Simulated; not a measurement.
# Layer-resolved density of states of four layers of 1T-SnS₂

The density of states of four layers of 1T-SnS₂, projected onto the atoms of each layer (PBEsol-D3(BJ), 18 × 18 k-points in the plane). Symbols along the top name the layers, the dashed line is the valence edge. The brightest or darkest 1 % of values share one colour.

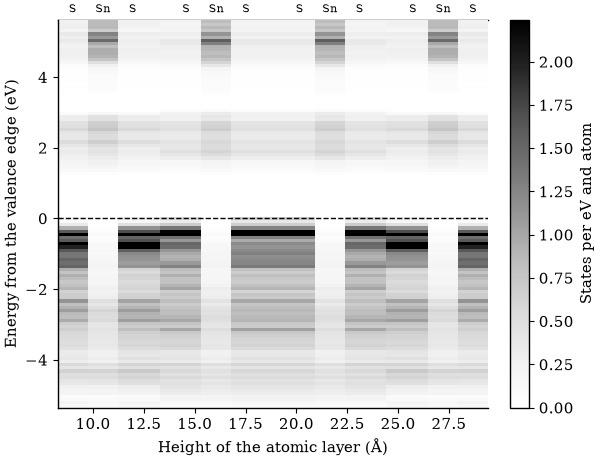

On this mesh of k-points the gap is 1.22 eV, and no layer has states in it. In the top 1 eV of the valence band the S layers at 12.0 and 25.7 Å have the most states per atom (1.42 per eV), in the lowest 1 eV of the conduction band the Sn layers at 10.5, 16.1, 21.6 and 27.2 Å (0.32). Spin–orbit coupling is left out.

Values given without a source come from calculations.

Run time: 88 s on 4 threads of Arm Neoverse V1, shared host (SCF, bands and DOS, PBEsol-D3(BJ), SnS2, 12 atoms, k-mesh 18×18×1, cutoff 420 eV).
